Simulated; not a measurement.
**Single-point calculation of Mg$_{2}$W**

The run: single-point calculation of Mg$_{2}$W (3 atoms in the cell). Method and program: DFT PBE, scalar-relativistic, plane waves, PAW, no spin polarisation.

The structure was made by swapping elements on the sites of another compound; it need not be a known phase. It belongs to a series of runs on one base structure; here: Ti2Pd type (I4/mmm, No. 139). Figures and captions count atoms from 1; the log counts them from 0 in places.

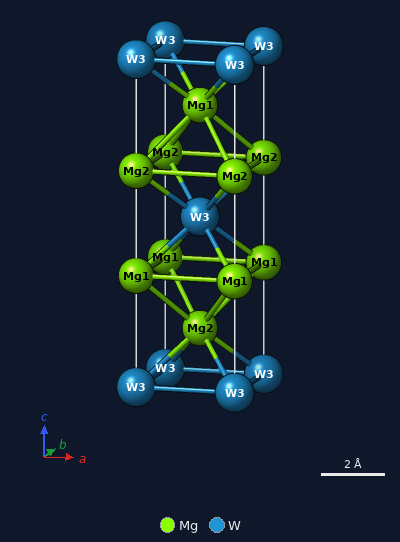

Fig. 1: The structure as given in the input (ball-and-stick view of the cell 2 times as large as that of the calculation, set on its symmetry axes, seen slightly off an axis; atoms are numbered from 1 in the order of the input).

Summary:

```json
{"quantity": "outcome", "value": "converged"}
{"quantity": "space group (tolerance 0.01 Å)", "value": "I4/mmm (139)"}
{"quantity": "electrons treated", "value": "34"}
{"quantity": "free energy", "value": "−14230.3285 eV"}
{"quantity": "Fermi energy", "value": "10.261 eV"}
{"quantity": "gap on the k-point mesh", "value": "none (metallic)"}
{"quantity": "pressure", "value": "−6.16 GPa"}
{"quantity": "largest force (length of the vector)", "value": "0.025 eV/Å"}
{"quantity": "hardware", "value": "1 thread of Intel Xeon (Granite Rapids), 192 GiB of memory available, shared host"}
{"quantity": "wall time", "value": "1.6 s"}
{"quantity": "peak memory", "value": "0.37 GiB"}
```

Notes:

Spin–orbit coupling is left out, which matters for W.

Input:
```yaml
crystal:
  lattice:
    - [-1.6492917246, 1.6492917246, 5.3663362456]
    - [1.6492917246, -1.6492917246, 5.3663362456]
    - [1.6492917246, 1.6492917246, -5.3663362456]
  atoms:
    - { symbol: Mg, position: [0.34, 0.34, 0.0] }
    - { symbol: Mg, position: [0.66, 0.66, 0.0] }
    - { symbol: W, position: [0.0, 0.0, 0.0] }
basis:
  ecutwfc: 420
kpoints:
  mp_grid: { grid: [8, 8, 8] }
hamiltonian:
  xc: pbe
scf:
  occupations: { method: gaussian, width: 0.1 }
  lower_state_search: "off"
output:
  forces: true
  stress: true
  eigenvalues: true
```

Command:
```bash
dft run input.yaml --threads 1 --pin off --max-ram 2560MiB --backend cpu --events-out ev --progress --plain --runs-dir out
```

The program's output:
```
basis.fft_grid_basis auto: the FFT boxes are laid along the combinations [[1, 0, 1], [0, 1, 1], [0, 0, 1]] of the cell's own vectors, 3.299, 3.299 and 5.851 Å long. The dense box has 24×24×40 points. Along the cell's own vectors, as sized, it would have 40×40×40, 2.78 times as many. Of the 16 symmetry operations that the crystal satisfies within crystal.symmetry.tolerance (time reversal apart; of a slab, those that keep its plane) the dense box along the cell's own vectors carries 16, and the one as laid loses 12 of those. basis.fft_grid_basis: typed keeps the cell's own vectors: state it where this run's energies or levels are differenced outside the engine with another run's, or held beside a run that keeps those vectors.
Engine: dft, x86_64-unknown-linux-gnu
Pseudopotentials: kind: paw
Pseudopotential: Mg, paw, valence charge 10, recommended cutoff 420 eV (normal), Mg.paw
Pseudopotential: W, paw, valence charge 14, recommended cutoff 420 eV (normal), W.paw
Functional definition: PBE
  parameter kappa = 0.804
  parameter beta = 0.06672455060314922
  exchange = pbe_x(kappa = kappa, mu = beta*pi^2/3)
  correlation = pbe_c(beta = beta)
Crystal: 3 atoms, lattice volume = 58.389 Å³
Basis set: ecut = 420 eV, 1173 PW (Γ), FFT grids on a1+a3, a2+a3, a3, exchange–correlation on 48×48×80 points (8 copies of the dense FFT grid, shifted against one another)
Bands: 21, of which v1, the nominal top of the filled ones, is band 17 counted from 1 (16 counted from 0)
Symmetry: 16 space group operations
Space group: I4/mmm (ITA 139), of the structure as read, at distance tolerance 3.9e-5 Å
k-points: 59 of 512
Non-local potential: Mg, projectors of the file, l = 0: 3, l = 1: 2, l = 2: 1
Non-local potential: W, projectors of the file, l = 0: 3, l = 1: 2, l = 2: 2, l = 3: 1
PAW form: soft (Blöchl's): semilocal exchange-correlation on the pseudo side does not see the compensation charge
PAW one-centre angular grid: Mg, 110 points (default); XC on 64 Gauss nodes
PAW one-centre angular grid: W, 590 points (default); XC on 64 Gauss nodes
Initial density: superposition of atomic densities (neutral atoms: chi_scale 0, normalization atom), corrected by the library's trained network
Initial wavefunctions: pseudopotential atomic-orbital guess
Functional: x = pbe(κ = 0.804, μ = 0.2195149727645171), c = pbe(β = 0.06672455060314922)
SCF iter   1: F=—  HF=-14230.328771 eV  |F-HF|=—  |Δ(HF+E_count)|=         —  Δρ=4.64e-3  dr2=6.47e-3  ethr=1.77e-3  ⟨swp⟩=4.8  Hψ=5194  notcnv=0
preconditioner: auto → Kerker (q_TF=auto, 2.493 Å⁻¹)  [metal: Δε(μ)=0.045 eV  Ē_g=4.381 eV  σ=0.100 eV  W_gap=0.25  n_scr=12 (ndim 8)  ℏωp=15.4 eV  f_vac=0.000  D(μ)=3.58/eV (n_scr^D=32)]
SCF iter   2: F=—  HF=-14230.328561 eV  |F-HF|=—  |Δ(HF+E_count)|=   2.11e-4  Δρ=2.63e-3  dr2=2.30e-3  ethr=1.90e-5  ⟨swp⟩=1.3  Hψ=1855  notcnv=0
SCF iter   3: F=—  HF=-14230.328525 eV  |F-HF|=—  |Δ(HF+E_count)|=   3.59e-5  Δρ=4.66e-4  dr2=8.72e-5  ethr=6.75e-6  ⟨swp⟩=2.2  Hψ=2058  notcnv=0
SCF iter   4: F=—  HF=-14230.328476 eV  |F-HF|=—  |Δ(HF+E_count)|=   4.91e-5  Δρ=2.07e-4  dr2=2.44e-5  ethr=2.56e-7  ⟨swp⟩=2.0  Hψ=1767  notcnv=0
SCF iter   5: F=—  HF=-14230.328472 eV  |F-HF|=—  |Δ(HF+E_count)|=   4.30e-6  Δρ=6.16e-5  dr2=1.46e-6  ethr=7.18e-8  ⟨swp⟩=2.2  Hψ=2173  notcnv=0
SCF iter   6: F=—  HF=-14230.328471 eV  |F-HF|=—  |Δ(HF+E_count)|=   7.08e-7  Δρ=1.58e-5  dr2=1.65e-7  ethr=4.29e-9  ⟨swp⟩=2.0  Hψ=2231  notcnv=0
SCF iter   7: F=-14230.328471 eV  HF=-14230.328471 eV  |F-HF|=6.84e-9  |Δ(HF+E_count)|=   4.91e-8  Δρ=3.56e-6  dr2=1.26e-8  ethr=2.94e-10  ⟨swp⟩=4.4  Hψ=4204  notcnv=0
SCF 1 converged in 7 iterations: F = -14230.328471 eV  dr2 = 1.26e-8
  greatest PAW one-centre occupation: 1.000 electrons in one spin orbital (limit 2), on the Mg atom at site 1 (counted from 0), in its partial waves of l = 0
```

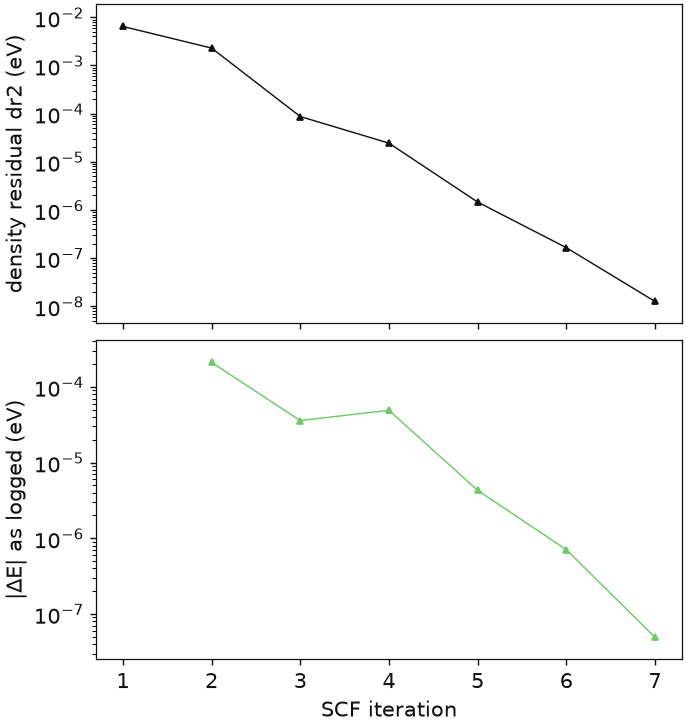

Fig. 2: Convergence of the self-consistent field: density residual dr2 and size of the energy change against the SCF iteration. The residual falls at every step.

```
SCF converged after 7 iterations
Free energy (F): -14230.328471 eV
Harris-Foulkes:  -14230.328471 eV  (|F-HF|=6.84e-9)
Internal energy: -14230.310773 eV  (E = F + TS)
E sigma→0 (E₀):  -14230.319622 eV
Entropy (-TS):   -0.017697 eV (-5.899 meV/atom)
Fermi energy:    10.261195 eV
--- Per-component energies (eV) ---
  E_band       = -855.626367
  E_kinetic    = 594.699147
  E_local      = -3944.872782  (includes V_loc(G=0)·N_el)
  E_nonlocal   = 193.277978
  E_hartree    = 1394.616387
  E_xc         = -321.451251
  E_vxc        = -309.062980  (∫ρ·V_xc dr)
  E_paw        = -9146.314200  (= ΣΔE_a)
  E_vpaw       = -178.904602  (= ΣTr[D̂ρ^β])
  E_aug_tail   = -0.000065  (compensation charges beyond the density's cutoff)
  E_ewald      = -3000.265988
  E_smearing   = -0.017697  (= −TS)
  E_closure    = -0.000000  (closes the sum)
  Σ components = -14230.328471   (vs F -14230.328471, Δ=0.00e0)
--- Forces (eV/Å), atoms counted from 1 ---
  atom   1  Mg     0.00000000    -0.00000000     0.02535872
  atom   2  Mg    -0.00000000    -0.00000000    -0.02535872
  atom   3  W     -0.00000000     0.00000000     0.00000000
  max |Σ_I F_I| component: 1.91e-17 eV/Å
--- Stress (GPa, compression-positive) ---
       -9.138232       0.000000      -0.000000
        0.000000      -9.138232       0.000000
        0.000000      -0.000000      -0.190026
  P = ⅓ Tr σ = -6.1555 GPa (-61.555 kbar)
--- Band table (eV; the first three rows and the last of 59) ---
  k-point 0: bands = ["-64.8899", "-64.8854", "-63.7476", "-31.6605", "-31.6389", "-31.6389", "-31.6362", "-31.6257", "-31.6257", "-27.9099", "-27.8823", "-27.8823", "2.7261", "6.7481", "8.2663", "8.7224", "10.7397", "10.7397", "11.8933", "12.1759", "16.4355"]
  k-point 1: bands = ["-64.8894", "-64.8855", "-63.7464", "-31.6602", "-31.6443", "-31.6410", "-31.6313", "-31.6283", "-31.6270", "-27.9059", "-27.9011", "-27.9000", "3.2288", "7.2106", "8.5303", "8.5304", "10.1876", "11.2050", "11.2408", "12.2051", "15.4428"]
  k-point 2: bands = ["-64.8881", "-64.8858", "-63.7433", "-31.6582", "-31.6472", "-31.6460", "-31.6359", "-31.6301", "-31.6292", "-27.9447", "-27.9426", "-27.8968", "4.6373", "8.2701", "8.3809", "9.1371", "9.3062", "9.9382", "11.9969", "12.2645", "14.3212"]
  k-point 58: bands = ["-64.8896", "-64.8857", "-63.7477", "-31.6573", "-31.6399", "-31.6399", "-31.6392", "-31.6247", "-31.6247", "-27.9104", "-27.8822", "-27.8822", "3.7752", "4.6047", "8.2276", "8.9517", "10.8425", "10.8425", "11.8972", "14.4412", "16.4226"]
```

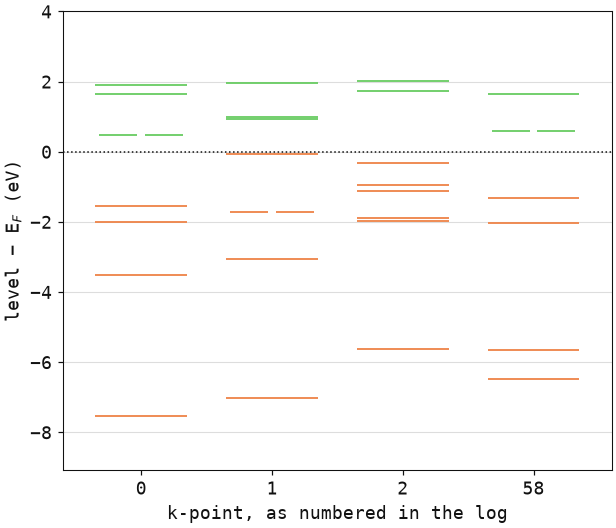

Fig. 3: Kohn–Sham levels near the Fermi level (dotted) at the few k-points that the log prints; levels within 0.02 eV of each other stand side by side. The system is metallic on the full mesh.
